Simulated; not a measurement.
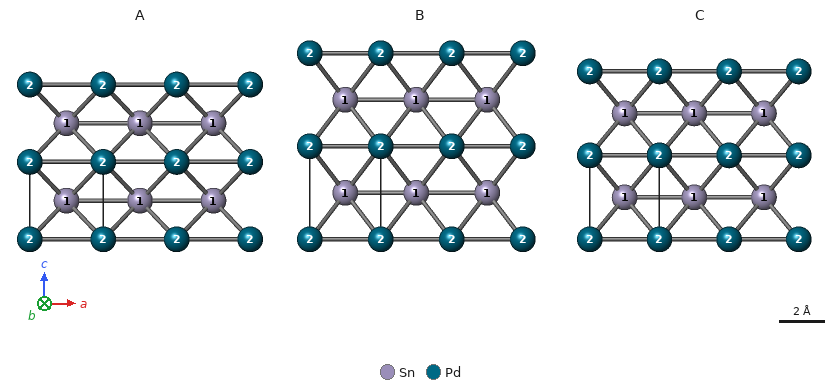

3 geometries from one relaxation of a crystal of SnPd (built on the CuAu (L1_0)_123 type) (coarse preliminary run), in shuffled order. A ball-and-stick model of the cell of the calculation, repeated 3 × 1 × 2 with one cell outlined, seen along the b axis.

Case: CuAu (L1_0) type (P4/mmm, No. 123).

Level of theory: DFT PBE, scalar-relativistic, plane waves, PAW. (plane-wave cutoff 420 eV; k-point mesh 6 × 6 × 4; occupations gaussian; smearing width 0.1 eV; no spin polarisation; cell and atoms relaxed; force threshold 0.04 eV/Å; at most 70 steps)

Order the frames from highest to lowest energy.

Answer. B, C, A. They are steps 0, 2, 6, at +161 meV per atom, +36.7 meV per atom relative to the last. After 5 accepted moves (6 points after the start) the energy has fallen by 161 meV per atom. All forces vanish by symmetry, so only the cell relaxes. The pressure goes from −9.00 to −0.19 GPa. At 1 point the geometry stayed and the basis and grid were re-selected for the new cell (energy shift of 0.4 meV per atom at most each time). The atoms keep their places relative to the cell (all moves are under 0.005 Å). The volume changes by −10.9 %, with a = b 3.204 → 3.315 Å (+3.5 %), c 4.199 → 3.493 Å (−16.8 %). Some distances before and after: Sn1–Pd2 3.089 → 2.923 Å, Pd2–Pd2 3.204 → 3.315 Å, Sn1–Sn1 3.204 → 3.315 Å. The space group stays P4/mmm (No. 123).

Limits of the set-up: the k-point mesh is coarse for a cell with partly filled bands.

Timing: the PBE cell relaxation behind this (2 atoms in its input) took 6.5 s (wall time) on one thread of Intel Xeon 6975P-C (Granite Rapids), with a peak memory of 0.38 GiB. The command was `dft run input.yaml --threads 1 --pin off --max-ram 2560MiB --backend cpu --events-out ev --progress --plain --runs-dir out`. The host was shared, and the program was a development build.
